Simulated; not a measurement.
## NaMgI3 (built on the sites of a database entry of CsMgF3): following an unstable mode

Aim: this structure of NaMgI3 (built on the sites of a database entry of CsMgF3) is to be tested for unstable modes, and one is followed downhill.

Calculated with an electronic-structure code; DFT r2SCAN, scalar-relativistic, plane waves, PAW.

The structure was built from a prototype and need not be the compound's stable phase.

### 1. The starting structure

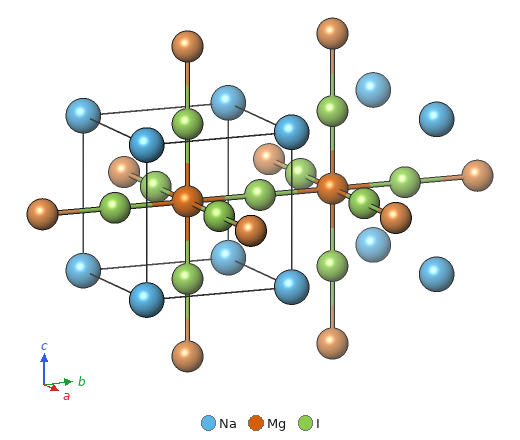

Start, viewed slightly off an axis; sodium blue, magnesium orange, iodine green. 1×2×1 cells are drawn. Some periodic images of atoms are drawn too.

As a file:

```cif
data_structure
_symmetry_space_group_name_H-M 'Pm-3m'
_symmetry_Int_Tables_number 221
_cell_length_a 5.7884
_cell_length_b 5.7884
_cell_length_c 5.7884
_cell_angle_alpha 90.000
_cell_angle_beta 90.000
_cell_angle_gamma 90.000
_cell_volume 193.95
loop_
_atom_site_label
_atom_site_type_symbol
_atom_site_symmetry_multiplicity
_atom_site_Wyckoff_symbol
_atom_site_fract_x
_atom_site_fract_y
_atom_site_fract_z
_atom_site_occupancy
Na1 Na 1 a 0.00000 0.00000 0.00000 1
Mg1 Mg 1 b 0.50000 0.50000 0.50000 1
I1 I 3 c 0.00000 0.50000 0.50000 1
```

### 2. The dispersion

The cell comes from relaxations at this level that are not shown. Stability and thermal properties need the whole zone. Linear response on a 2×2×2 q mesh gives force constants as far as a supercell of that size would, and the tensors from the zone-centre run are typed in so that the long-range dipole term is interpolated apart.

The input, input.yaml:

```yaml
crystal:
  lattice:
    - [5.7884207145, 0.0, 0.0]
    - [0.0, 5.7884207145, 0.0]
    - [0.0, 0.0, 5.7884207145]
  atoms:
    - { symbol: Na, position: [0.0, 0.0, 0.0] }
    - { symbol: Mg, position: [0.5, 0.5, 0.5] }
    - { symbol: I, position: [0.0, 0.5, 0.5] }
    - { symbol: I, position: [0.5, 0.0, 0.5] }
    - { symbol: I, position: [0.5, 0.5, 0.0] }
kpoints:
  mp_grid: { grid: [4, 4, 4] }
hamiltonian:
  xc: r2scan
scf:
  occupations: { method: fixed }
output:
  eigenvalues: true
phonons:
  method: dfpt
  qmesh: [2, 2, 2]
  temperatures: { t_max: 1000, t_step: 50 }
  qpath:
    path:
      - [[0.0, 0.0, 0.0], [0.0, 0.5, 0.0], [0.5, 0.5, 0.0], [0.0, 0.0, 0.0], [0.5, 0.5, 0.5], [0.0, 0.5, 0.0]]
      - [[0.5, 0.5, 0.5], [0.5, 0.5, 0.0]]
    npoints: 10
  non_analytic_term:
    high_frequency_dielectric_tensor: [[3.5178, 0.0, 0.0], [0.0, 3.5178, 0.0], [0.0, 0.0, 3.5178]]
    born_effective_charges:
      - { species: Na, tensor: [[1.4138, 0.0, 0.0], [0.0, 1.4138, 0.0], [0.0, 0.0, 1.4138]] }
      - { species: Mg, tensor: [[2.6335, 0.0, 0.0], [0.0, 2.6335, 0.0], [0.0, 0.0, 2.6335]] }
      - { species: I, tensor: [[-2.3493, 0.0, 0.0], [0.0, -0.849, 0.0], [0.0, 0.0, -0.849]] }
      - { species: I, tensor: [[-0.849, 0.0, 0.0], [0.0, -2.3493, 0.0], [0.0, 0.0, -0.849]] }
      - { species: I, tensor: [[-0.849, 0.0, 0.0], [0.0, -0.849, 0.0], [0.0, 0.0, -2.3493]] }
    source: "zone-centre run at this cell"
```

The run is started by

```console
$ dft run input.yaml --threads 8 --pin off --max-ram 14336MiB --backend cpu --events-out ev --progress --plain --runs-dir out
```

Numbers of over 12 decimals in the logs are rounded to 6 here.

Log:

```text
Engine: dft, aarch64-unknown-linux-gnu
Pseudopotentials: kind: paw
Pseudopotential: Na, paw, valence charge 9, recommended cutoff 500 eV (meta_gga), Na.paw
Pseudopotential: Mg, paw, valence charge 10, recommended cutoff 500 eV (meta_gga), Mg.paw
Pseudopotential: I, paw, valence charge 17, recommended cutoff 500 eV (meta_gga), I.paw
Functional definition: r2SCAN
  parameter k0 = 0.174
  parameter k1 = 0.065
  parameter a1 = 4.9479
  exchange = r2scan_x(k0 = k0, k1 = k1, a1 = a1)
  correlation = r2scan_c
Crystal: 5 atoms, lattice volume = 193.946 Å³
Basis set: ecut = 500 eV, 4945 PW (Γ), exchange–correlation on 360×360×360 points (512 copies of the dense FFT grid, shifted against one another)
Bands: 42, of which v1, the nominal top of the filled ones, is band 35 counted from 1 (34 counted from 0)
Symmetry: 48 space group operations
k-points: 30 of 64 (irreducible under 2 space group operations, time reversal used)
Non-local potential: Na, projectors of the file, l = 0: 3, l = 1: 2, l = 2: 1
Non-local potential: Mg, projectors of the file, l = 0: 3, l = 1: 2, l = 2: 1
Non-local potential: I, projectors of the file, l = 0: 2, l = 1: 2, l = 2: 2, l = 3: 2
PAW form: soft (Blöchl's): semilocal exchange-correlation on the pseudo side does not see the compensation charge
PAW frozen core: Na, regenerated for the run's functional (the file was generated under x = pbe(κ = 0.804, μ = 0.219515), c = pbe(β = 0.066725))
PAW frozen core: Mg, regenerated for the run's functional (the file was generated under x = pbe(κ = 0.804, μ = 0.219515), c = pbe(β = 0.066725))
PAW frozen core: I, regenerated for the run's functional (the file was generated under x = pbe(κ = 0.804, μ = 0.219515), c = pbe(β = 0.066725))
PAW one-centre angular grid: Na, 302 points (default); XC on 339 of its mesh's 2595 points in the sphere
PAW one-centre angular grid: Mg, 302 points (default); XC on 224 Gauss nodes
PAW one-centre angular grid: I, 590 points (default); XC on 160 Gauss nodes
Initial density: superposition of atomic densities (neutral atoms: chi_scale 0, normalization atom), corrected by the library's trained network
Initial wavefunctions: pseudopotential atomic-orbital guess
Functional: x = r2scan, c = r2scan; τ floored in thin density (d = 2e-4 eV/Å³)
SCF iter   1: F=—  HF=-26004.620491 eV  |F-HF|=—  |Δ(HF+E_count)|=         —  Δρ=4.33e-3  dr2=2.25e-2  dr2_τ=2.33e-3  ethr=1.77e-3  ⟨swp⟩=5.9  Hψ=4279  notcnv=0  defer=136
preconditioner: auto → Resta (q_TF=auto, 2.302 Å⁻¹)  ε∞=2.7  [insulator: Δε(μ)=1.806 eV  Ē_g=10.062 eV  n_scr=32 (ndim 8)  ℏωp=13.1 eV  f_vac=0.213  ε∞_Penn≈2.7]
SCF iter   2: F=—  HF=-26004.651723 eV  |F-HF|=—  |Δ(HF+E_count)|=   3.12e-2  Δρ=1.66e-3  dr2=5.45e-3  dr2_τ=2.95e-4  ethr=3.21e-5  ⟨swp⟩=3.0  Hψ=2697  notcnv=0  defer=142
SCF iter   3: F=—  HF=-26004.651829 eV  |F-HF|=—  |Δ(HF+E_count)|=   1.06e-4  Δρ=4.74e-4  dr2=6.96e-4  dr2_τ=1.45e-5  ethr=7.79e-6  ⟨swp⟩=3.0  Hψ=2688  notcnv=0  defer=144
SCF iter   4: F=—  HF=-26004.651857 eV  |F-HF|=—  |Δ(HF+E_count)|=   2.85e-5  Δρ=7.90e-5  dr2=8.65e-6  dr2_τ=1.43e-7  ethr=9.94e-7  ⟨swp⟩=2.4  Hψ=1626  notcnv=0  defer=142
SCF iter   5: F=—  HF=-26004.651856 eV  |F-HF|=—  |Δ(HF+E_count)|=   9.46e-7  Δρ=1.84e-5  dr2=6.18e-7  dr2_τ=3.44e-8  ethr=1.24e-8  ⟨swp⟩=2.7  Hψ=2285  notcnv=0  defer=138
SCF iter   6: F=—  HF=-26004.651831 eV  |F-HF|=—  |Δ(HF+E_count)|=   2.49e-5  Δρ=3.64e-6  dr2=3.74e-8  dr2_τ=1.89e-9  ethr=8.83e-10  ⟨swp⟩=2.0  Hψ=2253  notcnv=0  defer=137
SCF iter   7: F=—  HF=-26004.651831 eV  |F-HF|=—  |Δ(HF+E_count)|=   1.87e-8  Δρ=8.58e-7  dr2=3.63e-9  dr2_τ=8.09e-11  ethr=5.35e-11  ⟨swp⟩=2.0  Hψ=2099  notcnv=0  defer=137
SCF iter   8: F=—  HF=-26004.651831 eV  |F-HF|=—  |Δ(HF+E_count)|=   1.16e-9  Δρ=2.22e-7  dr2=9.12e-11  dr2_τ=2.32e-12  ethr=5.19e-12  ⟨swp⟩=2.0  Hψ=2216  notcnv=0  defer=137
SCF iter   9: F=-26004.651831 eV  HF=-26004.651831 eV  |F-HF|=1.46e-11  |Δ(HF+E_count)|=  2.91e-11  Δρ=6.21e-8  dr2=9.78e-12  dr2_τ=1.37e-13  ethr=1.00e-12  ⟨swp⟩=17.4  Hψ=8591  notcnv=0
SCF 1 converged in 9 iterations: F = -26004.651831 eV  dr2 = 9.78e-12
  greatest PAW one-centre occupation: 1.000 electrons in one spin orbital (limit 2), on the Na atom at site 0 (counted from 0), in its partial waves of l = 0
DFPT response loops at Γ: preconditioner auto → none (the input reference at scf.mixing.eps_inf says where Resta's filter doesn't serve); β = 0.50; Broyden in place of MSR1
NSCF: frozen V_eff on 10 k-points
NSCF: frozen V_eff on 54 k-points
DFPT response loops at q = (0, 0, -0.5) (fractional): mixed as the last ones told, above
NSCF: frozen V_eff on 54 k-points
DFPT response loops at q = (0, -0.5, -0.5) (fractional): mixed as the last ones told, above
NSCF: frozen V_eff on 54 k-points
DFPT response loops at q = (-0.5, -0.5, -0.5) (fractional): mixed as the last ones told, above
SCF converged after 9 iterations
Free energy (F): -26004.651831 eV
Harris-Foulkes:  -26004.651831 eV  (|F-HF|=1.46e-11)
Internal energy: -26004.651831 eV  (E = F + TS)
E sigma→0 (E₀):  -26004.651831 eV
Fermi energy:    3.358528 eV
--- Per-component energies (eV) ---
  E_band       = -1887.158243
  E_kinetic    = 762.277737
  E_local      = -9829.873352  (includes V_loc(G=0)·N_el)
  E_nonlocal   = -59.042954
  E_hartree    = 4552.664262
  E_xc         = -426.300009
  E_vxc        = -513.733887  (∫ρ·V_xc dr)
  E_paw        = -15083.239369  (= ΣΔE_a)
  E_vpaw       = -1384.750795  (= ΣTr[D̂ρ^β])
  E_aug_tail   = -0.000092  (compensation charges beyond the density's cutoff)
  E_vtau       = 32.636864  (kinetic-family band-sum trace: ∫τ·v_τ [+ j·A + Jᵃ·Aᵃ] dr)
  E_ewald      = -5921.304738
  E_core_change = 0.166684  (= ΣΔE_core)
  E_smearing   = -0.000000  (= −TS)
  E_closure    = 0.000000  (closes the sum)
  Σ components = -26004.651831   (vs F -26004.651831, Δ=0.00e0)
--- Band table (eV; the first three rows and the last of 30) ---
  k-point 0: bands = [... 31 lower, 2.4704, 2.7895, 2.7895, 2.7895, 5.1810, 6.4972, 9.2830, 9.2830, ... 3 higher]
  k-point 1: bands = [... 31 lower, 2.2680, 2.3526, 2.6984, 2.6984, 5.9637, 7.2605, 9.2427, 9.4577, ... 3 higher]
  k-point 2: bands = [... 31 lower, 1.9767, 2.2429, 2.6801, 2.6801, 7.3337, 7.8168, 8.5482, 9.6993, ... 3 higher]
  k-point 29: bands = [... 31 lower, 2.2746, 3.3585, 3.3585, 3.3585, 6.5699, 8.4683, 8.4683, 8.4683, ... 3 higher]
--- Phonons (Γ-DFPT): 4 representative perturbations + reference, on 30 of 64 k-points (Σ response iterations 29) ---
  k mesh reduced under 2 symmetry operations, with k and −k counted as one. Each operation leaves every solved perturbation unchanged. A smaller set is not considered because the functional reads the kinetic-energy density
  ASR residual: 8.390e-5 → 0.000e0 eV/Å²; symmetrization residual: 7.705e-6 eV/Å²
  ASR residual per site (eV/Å²): 7.00e-5 8.39e-5 4.68e-5 4.68e-5 4.68e-5
  Γ frequencies (cm⁻¹): -76.25 -76.25 -76.25 0.00 0.00 0.00 17.48 17.48 17.48 61.46 61.46 61.46 162.66 162.66 162.66
--- Phonons (arbitrary-q DFPT): 4 irreducible q on the 2×2×2 mesh ---
  q = [0.0000, 0.0000, 0.0000] (star 1, of the zone-centre solve; hermiticity 3.35e-6, symmetrization 6.32e-8): -76.25 -76.25 -76.25 -0.00 0.00 0.00 17.48 17.48 17.48 61.46 61.46 61.46 162.66 162.66 162.66
  q = [0.0000, 0.0000, -0.5000] (star 3, 9 solved perturbations in 216 linear systems a pass and spin channel, the states on 27 of 64 k-point pairs; hermiticity 7.52e-6, symmetrization 2.19e-11): -71.49 -71.49 9.21 9.21 20.59 37.17 37.68 37.68 44.12 65.73 65.73 121.25 162.37 162.37 209.34
  q = [0.0000, -0.5000, -0.5000] (star 3, 9 solved perturbations in 216 linear systems a pass and spin channel, the states on 27 of 64 k-point pairs; hermiticity 9.70e-6, symmetrization 3.30e-12): -66.60 -66.60 -64.75 -48.10 32.07 32.07 45.20 45.20 61.78 72.72 73.24 128.40 162.26 218.45 218.45
  q = [-0.5000, -0.5000, -0.5000] (star 1, 4 solved perturbations in 81 linear systems a pass and spin channel, the states on 27 of 64 k-point pairs; hermiticity 2.93e-6, symmetrization 3.64e-11): -73.76 -73.76 -73.76 -48.11 -48.11 -48.11 64.94 64.94 64.94 71.36 71.36 138.60 225.23 225.23 225.23
  sum rule: each row above includes the acoustic sum rule's correction from the zone centre's row sums; it moved no ω² by more than (0.97 cm⁻¹)²
  mesh force constants: q→R imaginary residual 3.55e-18; ASR residual 8.390e-5 → 0.000e0 eV/Å²; symmetrization residual 1.776e-15 eV/Å²
  interpolated dispersion: 63 rows × 15 modes
  density of states and harmonic sums: on the 12×12×12 q-mesh, interpolated from the force constants of a 2×2×2 supercell (with the dipole–dipole term of supplied tensors)
  largest difference from the sums on the solved wave vectors: F 3.17e-1 eV, S 3.98e-4 and C_V 8.94e-5 eV/K
  zero-point energy: 0.062814 eV/cell   skipped modes (ω ≤ 0): 388, of them read as no rigid motion or as one in doubt: 385 (4.693e0 modes/cell left out, lowest -76.25 cm⁻¹)   left out of the sums: 3.13e-1 of the cell's modes: C_V's classical limit lies that fraction below 3 k_B per atom; for a crystal, a wire or a layer, F and S can be off by more, and a phonons.interpolated_qmesh denser along its periods is the remedy for the sampling
```

Run time: 7.7 min. Hardware: 8 threads of Arm Neoverse V2, shared host; peak memory 13 GiB; 59 min of CPU time.

This step gave:

```
gap on the k-mesh                                       : 1.822 eV
volume per atom                                         : 38.79 Å³
sum-rule residual before enforcement                    : 8.39e-5 eV/Å²
lowest frequency on the path                            : -76.25 cm⁻¹
point group                                             : m-3m
highest frequency on the path or at a solved wavevector : 227.7 cm⁻¹
highest optical mode at the zone centre (no LO-TO term) : 162.7 cm⁻¹
lowest optical zone-centre mode                         : -76.25 cm⁻¹
lowest mode on the q mesh (acoustic modes at Γ apart)   : -76.25 cm⁻¹
```

Frequencies (cm⁻¹) solved at each irreducible wavevector; negative means imaginary. Frequencies by wavevector, by row:

| q in reciprocal lattice units | star | mode 1 | mode 2 | mode 3 | mode 4 | mode 13 | mode 14 | mode 15 |
| --- | --- | --- | --- | --- | --- | --- | --- | --- |
| 0 0 0 | 1 | -76.2 | -76.2 | -76.2 | 0 | 162.7 | 162.7 | 162.7 |
| 0 0 -0.5 | 3 | -71.5 | -71.5 | 9.2 | 9.2 | 162.4 | 162.4 | 209.3 |
| 0 -0.5 -0.5 | 3 | -66.6 | -66.6 | -64.8 | -48.1 | 162.3 | 218.4 | 218.4 |
| -0.5 -0.5 -0.5 | 1 | -73.8 | -73.8 | -73.8 | -48.1 | 225.2 | 225.2 | 225.2 |

Interpolated from a 2×2×2 q mesh, with the LO-TO term (at Γ the limit along the path; where Γ stands inside the path, tables give the limit on arrival). Phonon branches along the path, in cm⁻¹:

| point | branch 1 | branch 2 | branch 3 | branch 4 | branch 12 | branch 13 | branch 14 | branch 15 |
| --- | --- | --- | --- | --- | --- | --- | --- | --- |
| Γ | -76 | -76 | -44 | 0 | 73 | 163 | 163 | 228 |
| X | -72 | -72 | 9 | 9 | 121 | 162 | 162 | 209 |
| M | -67 | -67 | -65 | -48 | 128 | 162 | 218 | 218 |
| Γ | -76 | -76 | -44 | 0 | 73 | 163 | 163 | 228 |
| R | -74 | -74 | -74 | -48 | 139 | 225 | 225 | 225 |
| X | -72 | -72 | 9 | 9 | 121 | 162 | 162 | 209 |
| jump to R | -74 | -74 | -74 | -48 | 139 | 225 | 225 | 225 |
| M | -67 | -67 | -65 | -48 | 128 | 162 | 218 | 218 |

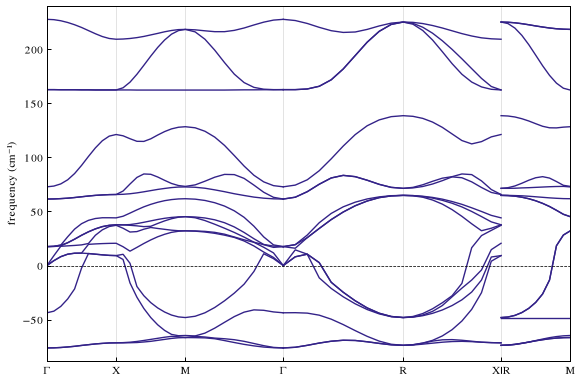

Phonon branches along the path.

Symmetry leaves 4 wavevectors to solve. The lowest mode among them, the acoustic zeros apart, lies at Γ and is imaginary, 76.2i cm⁻¹, so the energy falls along it.

### 3. The mode frozen in, largest atomic shift 0 Å

The mode followed lies at Γ with frequency 76.2i cm⁻¹ and is 3-fold degenerate, the softest among the wavevectors solved. At small amplitude the distorted cell has space group no. 99 by a symmetry search on the positions. The undistorted cell that holds it gives the zero of energy on the same k mesh.

input.yaml, the sections that differ from step 2:

```yaml
scf:
  occupations: { method: gaussian, width: 0.02 }
output:
  forces: true
  stress: true
  eigenvalues: true
# crystal, kpoints, hamiltonian: as in step 2
# phonons: removed
```

Log:

```text
[...]
Crystal: 5 atoms, lattice volume = 193.946 Å³
Basis set: ecut = 500 eV, 4945 PW (Γ), exchange–correlation on 180×180×180 points (64 copies of the dense FFT grid, shifted against one another)
Bands: 42, of which v1, the nominal top of the filled ones, is band 35 counted from 1 (34 counted from 0)
Symmetry: 48 space group operations
[...]
k-points: 10 of 64
[...]
k-point 0: bands = [... 31 lower, 2.4704, 2.7895, 2.7895, 2.7895, 5.1810, 6.4972, 9.2830, 9.2830, ... 2 higher]
  k-point 1: bands = [... 31 lower, 2.2680, 2.3526, 2.6984, 2.6984, 5.9637, 7.2605, 9.2427, 9.4577, ... 2 higher]
  k-point 2: bands = [... 31 lower, 1.9767, 2.2429, 2.6801, 2.6801, 7.3337, 7.8168, 8.5482, 9.6993, ... 2 higher]
  k-point 9: bands = [... 31 lower, 2.2747, 3.3586, 3.3586, 3.3586, 6.5699, 8.4683, 8.4683, 8.4683, ... 2 higher]
[key lines of the parts left out:]
SCF converged after 6 iterations
Free energy (F): -26004.651775 eV
Fermi energy:    4.269914 eV
P = ⅓ Tr σ = 0.0011 GPa (0.011 kbar)
```

Wall time 1.7 s (8 threads); peak memory 1.1 GiB; 12 s of CPU time.

This step gave:

* pressure: 0.001148 GPa
* energy from the undistorted cell: 0 meV/atom

At this level the gap is 1.82 eV on the k-mesh of the self-consistent run, which can miss the band edges.

### 4. The mode frozen in, largest atomic shift 0.6 Å

The atoms are moved along the unstable eigenvector, the largest shift by 0.6 Å, with the cell fixed.

input.yaml, the sections that differ from step 3:

```yaml
crystal:
  lattice:
    - [5.7884207145, 0.0, 0.0]
    - [0.0, 5.7884207145, 0.0]
    - [0.0, 0.0, 5.7884207145]
  atoms:
    - { symbol: Na, position: [0.0, 0.1036552161, 0.0] }
    - { symbol: Mg, position: [0.5, 0.5031457212, 0.5] }
    - { symbol: I, position: [0.0, 0.4909773377, 0.5] }
    - { symbol: I, position: [0.5, -0.0013351296, 0.5] }
    - { symbol: I, position: [0.5, 0.4909773377, 0.0] }
# kpoints, hamiltonian, scf, output: as in step 3
```

Log:

```text
[...]
Crystal: 5 atoms, lattice volume = 193.946 Å³
Basis set: ecut = 500 eV, 4945 PW (Γ), exchange–correlation on 180×180×180 points (64 copies of the dense FFT grid, shifted against one another)
Bands: 42, of which v1, the nominal top of the filled ones, is band 35 counted from 1 (34 counted from 0)
Symmetry: 8 space group operations
[...]
k-point 0: bands = [... 31 lower, 2.4058, 2.7402, 2.7553, 2.7553, 5.1562, 6.5909, 9.2016, 9.2590, ... 2 higher]
  k-point 1: bands = [... 31 lower, 2.2039, 2.3355, 2.6472, 2.7081, 5.9534, 7.3329, 9.3167, 9.4290, ... 2 higher]
  k-point 2: bands = [... 31 lower, 1.9205, 2.2073, 2.6264, 2.7006, 7.3076, 7.8985, 8.6449, 9.6648, ... 2 higher]
  k-point 17: bands = [... 31 lower, 2.2551, 3.2314, 3.3415, 3.3415, 6.6996, 8.4134, 8.4134, 8.4359, ... 2 higher]
[key lines of the parts left out:]
SCF converged after 6 iterations
Free energy (F): -26004.734522 eV
Fermi energy:    4.248928 eV
P = ⅓ Tr σ = 0.1167 GPa (1.167 kbar)
```

Wall time 3.5 s (8 threads); peak memory 1 GiB; 26 s of CPU time.

Numbers from this step:

```
pressure                         : 0.1167 GPa
gap on the k-mesh                : 1.815 eV
energy from the undistorted cell : -16.55 meV/atom
```

The energy, extrapolated to zero smearing, is -16.55 meV/atom against the undistorted cell.

The run ends at a pressure of 0.12 GPa, with forces up to 0.21 eV/Å.

### 5. Energy along the mode, all amplitudes (two of the runs are shown above)

An imaginary frequency means negative curvature, so the energy should fall and then rise again as anharmonic terms take over.

This step gave:

```yaml
depth_at_the_lowest_point_sampled: 16.55 meV/atom
largest_atomic_shift_at_that_point: 0.6 Å
```

The energy from the parent by largest atomic shift:

| largest atomic shift (Å) | energy from the parent (meV/atom) |
| --- | --- |
| 0.000 | 0 |
| 0.040 | -0.085 |
| 0.080 | -0.341 |
| 0.140 | -1.04 |
| 0.220 | -2.53 |
| 0.320 | -5.24 |
| 0.450 | -9.95 |
| 0.600 | -16.5 |

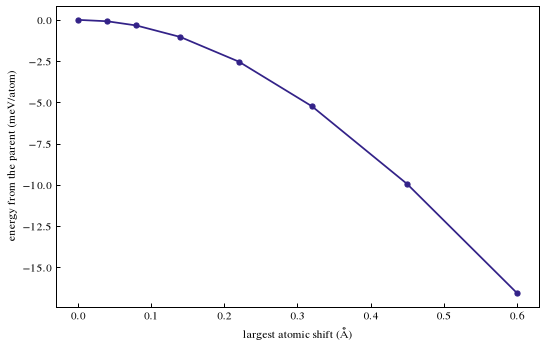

Energy from the parent, plotted against largest atomic shift.

Displacement at unit largest shift by atom:

| atom | x (Å) | y (Å) | z (Å) | size |
| --- | --- | --- | --- | --- |
| Na1 | 0.00 | 1.00 | 0.00 | 1.00 |
| Mg2 | 0.00 | 0.03 | 0.00 | 0.03 |
| I3 | 0.00 | -0.09 | 0.00 | 0.09 |
| I4 | 0.00 | -0.01 | 0.00 | 0.01 |
| I5 | 0.00 | -0.09 | 0.00 | 0.09 |

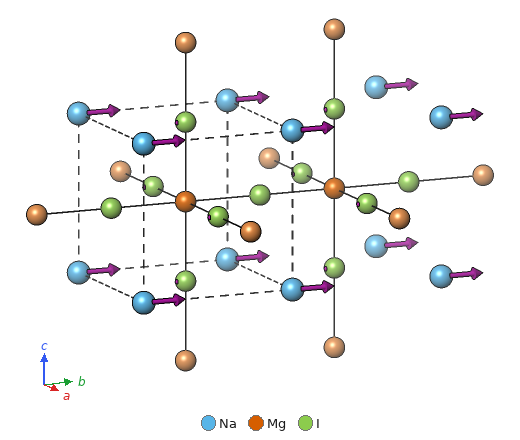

Displacement at unit largest shift as arrows, the longest 1 Å. 1×2×1 cells are drawn. Some periodic images of atoms are drawn too.

The lowest of the steps tried is the last one, at 0.6 Å, 16.5 meV/atom below the parent; the bottom of the well need not coincide with a step.

[end of part 1 of 3]

[Logs are printed without paths, hosts, clocks, repeated set-up lines and the standing remarks that a program may print on its own settings, such as how far it seeks lower states.]

[Hosts, paths, dates, database ids (printed as entryN), source tags and the programs' standing remarks are cut or masked in the printed files.]
